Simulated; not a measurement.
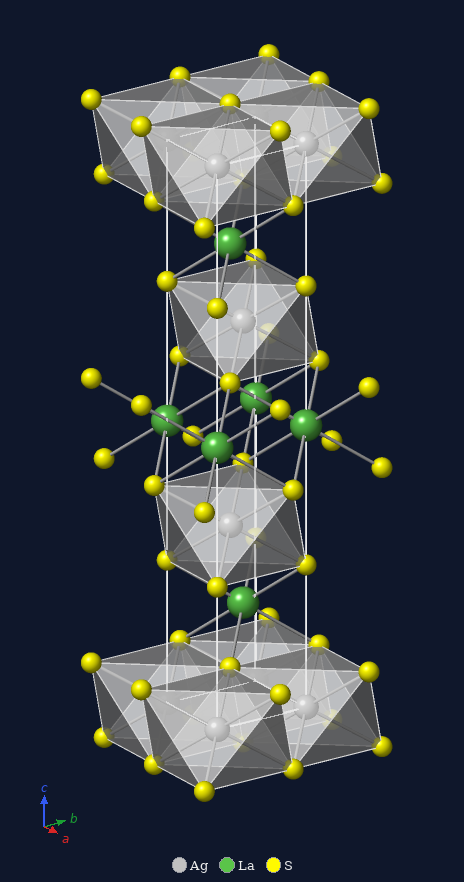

An orthographic polyhedral view of the structure, slightly off an axis. The parallelepiped is the conventional unit cell. Some neighbours outside the box are added.

LaAgS$_{2}$, α-NaFeO₂ type, space group R-3m (No. 166), a = 4.260 Å, b = 4.260 Å, c = 17.432 Å, α = 90.00°, β = 90.00°, γ = 120.00°. Origin of the cell: a structure type filled with these elements by a generator (whether the compound takes this form wasn't checked). The cell was then strained or its atoms displaced on purpose. It went into a calculation with the program.

This one geometry was computed with an electronic-structure code (DFT, plane waves, PAW) at three levels of theory: r2SCAN, HSE06 and PBE. It was relaxed with r2SCAN and then strained.

Question: How does the band gap change with the level of theory?

Answer: PBE: a gap of 2.18 eV, indirect; r2SCAN: a gap of 2.54 eV, indirect; HSE06: a gap of 3.11 eV, indirect.

Question: Collect the results in a table.

Answer:
| level | cutoff (eV) | k-mesh of the run's cell | gap (eV) | pressure (GPa) |
| --- | --- | --- | --- | --- |
| r2SCAN | 500 | 8×8×8 | 2.54 | 1.1 |
| HSE06 | 420 | 6×6×6 | 3.11 | 0.9 |
| PBE | 420 | 8×8×8 | 2.18 | 1.2 |

Gaps are taken on the k-mesh, the band path or extra points of each run.

Wall time of the runs with 4 atoms in the input: PBE single point, 4.4 s; r2SCAN single point, 9.8 s; HSE06 single point, 6.8 min. They ran on 4 threads of AMD EPYC (Zen 3). Launch command: `dft run input.yaml --threads 4 --pin off --max-ram 4608MiB --backend cpu --events-out ev --progress --plain --runs-dir out`. This isn't a like-for-like benchmark. The hosts were shared with other jobs. The program was a development build.
